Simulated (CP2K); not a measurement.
# CH3AlBF (SMILES [F][Al]1[BH][CH2]1): GFN2-xTB

What is the energy change on altering one bond length of CH3AlBF at GFN2-xTB? 

The results are computed with CP2K 2026.2.

1 further run of the same task is left out (set aside as unsound or not needed).

**1. Starting point**

CH3AlBF: 7 atoms, total charge 0, spin state singlet. SMILES: `[F][Al]1[BH][CH2]1`. The shape comes from a force field and isn't a relaxed structure.

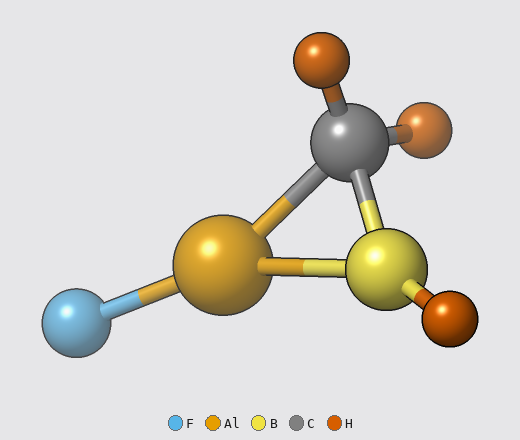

The structure, seen from a chosen angle (fluorine blue, aluminium amber, boron yellow, carbon grey, hydrogen orange).

**2. Energy and gradient at GFN2-xTB**

run.inp

```
&GLOBAL
   PROJECT_NAME run
   RUN_TYPE ENERGY_FORCE
   PRINT_LEVEL MEDIUM
&END GLOBAL

&FORCE_EVAL
   METHOD QS
   &DFT
      CHARGE 0
      MULTIPLICITY 1
      &QS
         METHOD XTB
         EPS_DEFAULT 1.0E-10
         &XTB
            GFN_TYPE TBLITE
            &TBLITE
               METHOD GFN2
            &END TBLITE
            CHECK_ATOMIC_CHARGES F
         &END XTB
      &END QS
      &POISSON
         PERIODIC NONE
         POISSON_SOLVER ANALYTIC
      &END POISSON
      &SCF
         SCF_GUESS ATOMIC
         EPS_SCF 1.0E-07
         MAX_SCF 150
         ADDED_MOS 4
         &DIAGONALIZATION
            ALGORITHM STANDARD
         &END DIAGONALIZATION
         &MIXING
            METHOD DIRECT_P_MIXING
            ALPHA 0.4
         &END MIXING
         &SMEAR ON
            METHOD FERMI_DIRAC
            ELECTRONIC_TEMPERATURE [K] 300
         &END SMEAR
      &END SCF
      &PRINT
         &MOMENTS
            PERIODIC F
            REFERENCE COM
            MAX_MOMENT 1
         &END MOMENTS
         &MO ON
            ENERGIES T
            OCCUPATION_NUMBERS T
            NDIGITS 6
            &EACH
               QS_SCF 0
            &END EACH
            ADD_LAST NUMERIC
         &END MO
         &HIRSHFELD OFF
         &END HIRSHFELD
      &END PRINT
   &END DFT
   &SUBSYS
      &CELL
         ABC [angstrom] 13.9 16.1 15.9
         PERIODIC NONE
      &END CELL
      &COORD
         F     -0.670700    -2.590900     1.517500
         Al    -0.305700    -1.074400     0.558800
         B      0.059100     0.120000    -1.192900
         C      0.227500     0.737000     0.309900
         H      0.193800     0.238600    -2.366600
         H     -0.649700     1.482100     0.507500
         H      1.207000     1.019700     0.620100
      &END COORD
      &TOPOLOGY
         &CENTER_COORDINATES
         &END CENTER_COORDINATES
      &END TOPOLOGY
   &END SUBSYS
   &PRINT
      &FORCES ON
      &END FORCES
   &END PRINT
&END FORCE_EVAL
```

Command:

```sh
$ OMP_NUM_THREADS=1 cp2k.psmp -i run.inp > run.out 2>&1
```

Standard output:

```text
CP2K| version string:                                       CP2K version 2026.2
 CP2K| Input file name                                                   run.inp

 GLOBAL| Basis set file name                                           BASIS_SET
 GLOBAL| Potential file name                                           POTENTIAL
 GLOBAL| Coordinate file name                                      __STD_INPUT__
 GLOBAL| Method name                                                        CP2K
 GLOBAL| Project name                                                        run
 GLOBAL| Run type                                                   ENERGY_FORCE
 GLOBAL| FFT library                                                       FFTW3
 GLOBAL| Diagonalization library                                       ScaLAPACK
 GLOBAL| Global print level                                               MEDIUM
 GLOBAL| Total number of message passing processes                             1
 GLOBAL| Number of threads for this process                                    1
 GLOBAL| CPU model name                                                  UNKNOWN

 CELL| Volume [angstrom^3]:                                          3558.261000
 CELL| Vector a [angstrom]:      13.900     0.000     0.000   |a| =    13.900000
 CELL| Vector b [angstrom]:       0.000    16.100     0.000   |b| =    16.100000
 CELL| Vector c [angstrom]:       0.000     0.000    15.900   |c| =    15.900000
 CELL| Angle (b,c), alpha [degree]:                                    90.000000
 CELL| Angle (a,c), beta  [degree]:                                    90.000000
 CELL| Angle (a,b), gamma [degree]:                                    90.000000
 CELL| Numerically orthorhombic:                                             YES
 CELL| Periodicity                                                          NONE

 GENERATE|  Preliminary Number of Bonds generated:                             0
 GENERATE|  Achieved consistency in connectivity generation.

                  #####   #####        #     #   #     #       #
                 #     # #     #      #    ##### #     #   # #####  ####
                 #     # #           #       #   ###   #       #   #    #
                 #     #  #####     #        #   #  #  #   #   #   ######
                 #   # #       #   #         #   #   # #   #   #   #
                 #    #  #     #  #          #   #  #  # # #   #    #   #
                  #### #  #####  #           #   ###   ##  #   #     ###

                                   GFN2-xTB
                                 Version 0.0

 xTB| Parameter file                                             xTB1_parameters
 xTB| Basis expansion STO-NG                                                   6
 xTB| Basis expansion STO-NG for Hydrogen                                      4
 xTB| Repulsive pair potential accuracy                               0.1000E-09
 xTB| Repulsive enhancement factor                                      0.000000
 xTB| Halogen interaction potential                                            T
 xTB| Halogen interaction potential cutoff radius                         20.000
 xTB| Nonbonded interactions                                                   F
 xTB| vdW potential type:                                              DFTD3(BJ)
 xTB| D3 Dispersion: Parameter                                         dftd3.dat
 xTB| Huckel constants ks kp kd                        1.850     2.250     2.000
 xTB| Huckel constants ksp k2sh                                  2.080     2.850
 xTB| Mataga-Nishimoto exponent                                            2.000
 xTB| Repulsion potential exponent                                         1.500
 xTB| Coordination number scaling kcn(s) kcn(p) kc     0.006    -0.003    -0.005
 xTB| Electronegativity scaling                                           -0.007
 xTB| Halogen potential scaling kxr kx2                          1.300     0.440
 xTB| SCC mixer:                                                       AUTO
 xTB| tblite accuracy:                                                 1.000E+00
 xTB| tblite SCC mixer damping:                                            0.400
 xTB| tblite SCC mixer iterations:                                           250
 xTB| tblite SCC mixer memory:                                               250
 xTB| tblite SCC mixer solver:                                         GVD
 xTB| tblite SCC mixer omega0:                                         1.000E-02
 xTB| tblite SCC mixer min weight:                                     1.000E+00
 xTB| tblite SCC mixer max weight:                                     1.000E+05
 xTB| tblite SCC mixer weight factor:                                  1.000E-02

 ATOMIC KIND INFORMATION

  1. Atomic kind: F                                     Number of atoms:       1

     Orbital Basis Set                                                 F _STO-4G

       Number of orbital shell sets:                                           2
       Number of orbital shells:                                               2
       Number of primitive Cartesian functions:                                8
       Number of Cartesian basis functions:                                    4
       Number of spherical basis functions:                                    4
       Norm type:                                                              3

     AE Potential information for                                       Fluorine
       Gaussian exponent of the core charge distribution:               3.858025
       Electronic configuration (s p d ...):                       2   5   0   0

[... 133 lines left out ...]
  Step     Update method      Time    Convergence         Total energy    Change
[... 27 lines left out ...]
  *** SCF run converged in    25 steps ***

  Core Hamiltonian energy:                                    -10.74682359164288
  Repulsive potential energy:                                   0.07121030225506
  Electrostatic energy:                                         0.04782084781224
  Self-consistent dispersion energy:                           -0.00241724517004
  Non-self consistent dispersion energy:                        0.00000112909606
  Correction for halogen bonding:                               0.00000000000000
  Electronic entropic energy:                                  -0.00000081325359
  Fermi energy:                                                -0.29258626381504

  Total energy:                                               -10.63020937090315
  Total energy (extrapolated to T->0):                        -10.63020896427635

 MULLIKEN POPULATION ANALYSIS

  # Atom   Element   Kind        Atomic population                    Net charge
       1     F          1                 7.279261                     -0.279261
       2     Al         2                 2.675478                      0.324522
       3     B          3                 2.798090                      0.201910
       4     C          4                 4.262716                     -0.262716
       5     H          5                 1.078357                     -0.078357
       6     H          5                 0.950048                      0.049952
       7     H          5                 0.956050                      0.043950
 # Total charge                          20.000000                      0.000000

 TB_DIPOLE| Dipole type                                             non-periodic
 TB_DIPOLE| Ref. Point [Bohr]      12.18322625      14.54190333      16.70657439
 TB_DIPOLE| Moment [a.u.]           0.08629847       0.57756067      -0.61730958
 TB_DIPOLE| Moment [Debye]          0.21934881       1.46801267      -1.56904431
 TB_DIPOLE| Derivative [a.u.]       0.00000000       0.00000000       0.00000000

 MO| EIGENVALUES AND OCCUPATION NUMBERS
 MO|
 MO|  Index      Eigenvalue [a.u.]        Eigenvalue [eV]             Occupation
 MO|      1              -0.776165             -21.120532               2.000000
 MO|      2              -0.555693             -15.121164               2.000000
 MO|      3              -0.492675             -13.406363               2.000000
[... 20 lines of this table left out ...]
 MO|     24               1.111819              30.254129               0.000000
 MO| Sum:                                                              20.000000
 MO| E(Fermi):           -0.292586 a.u.         -7.961677 eV

 ENERGY| Total FORCE_EVAL ( QS ) energy [hartree]            -10.630209370903151

 FORCES| Atomic forces [hartree/bohr]
 FORCES|   Atom     x               y               z               |f|
 FORCES|      1  9.43255645E-03  3.73302247E-02 -1.92285250E-02   4.30378318E-02
 FORCES|      2 -2.05589721E-02 -5.56873981E-02 -8.35547195E-03   5.99464056E-02
 FORCES|      3 -1.83393406E-02 -3.67698983E-02  2.99469422E-03   4.11986047E-02
[... 4 lines of this table left out ...]
 FORCES| Sum    -3.46944695E-17  8.32667268E-17 -3.25260652E-17
 FORCES| Total atomic force                                       9.58905570E-17

 MEMORY| Estimated peak process memory [MiB]                                 140

 -------------------------------------------------------------------------------
 ----                             MULTIGRID INFO                            ----
 -------------------------------------------------------------------------------
 total grid count     :          1482              cutoff [a.u.]            1.00

 -------------------------------------------------------------------------------
 -                                                                             -
 -                                T I M I N G                                  -
 -                                                                             -
 -------------------------------------------------------------------------------
 SUBROUTINE                       CALLS  ASD         SELF TIME        TOTAL TIME
                                MAXIMUM       AVERAGE  MAXIMUM  AVERAGE  MAXIMUM
 CP2K                                 1  1.0    0.004    0.004    0.079    0.079
 qs_forces                            1  2.0    0.000    0.000    0.068    0.068
 qs_energies                          1  3.0    0.000    0.000    0.065    0.065
 scf_env_do_scf                       1  4.0    0.000    0.000    0.060    0.060
 scf_env_do_scf_inner_loop           25  5.0    0.007    0.007    0.059    0.059
 qs_scf_new_mos                      25  6.0    0.000    0.000    0.040    0.040
 cp_dbcsr_plus_fm_fm_t               27  7.9    0.000    0.000    0.024    0.024
 calculate_dm_sparse                 26  7.0    0.000    0.000    0.023    0.023
 dbcsr_multiply_generic              27  8.9    0.001    0.001    0.018    0.018
 make_m2s                            54  9.9    0.001    0.001    0.009    0.009
 rebuild_ks_matrix                   26  6.9    0.000    0.000    0.009    0.009
 build_tblite_ks_matrix              26  7.9    0.008    0.008    0.009    0.009
 qs_ks_update_qs_env                 25  6.0    0.000    0.000    0.008    0.008
 copy_dbcsr_to_fm                    51  7.4    0.001    0.001    0.008    0.008
 dbcsr_complete_redistribute        105  9.2    0.004    0.004    0.007    0.007
 -------------------------------------------------------------------------------

 -------------------------------------------------------------------------------
```

Wall time 0.48 s (1 thread of Arm Neoverse N1, shared host); peak memory 0.14 GiB.

(Part 1 of 2 ends here.)
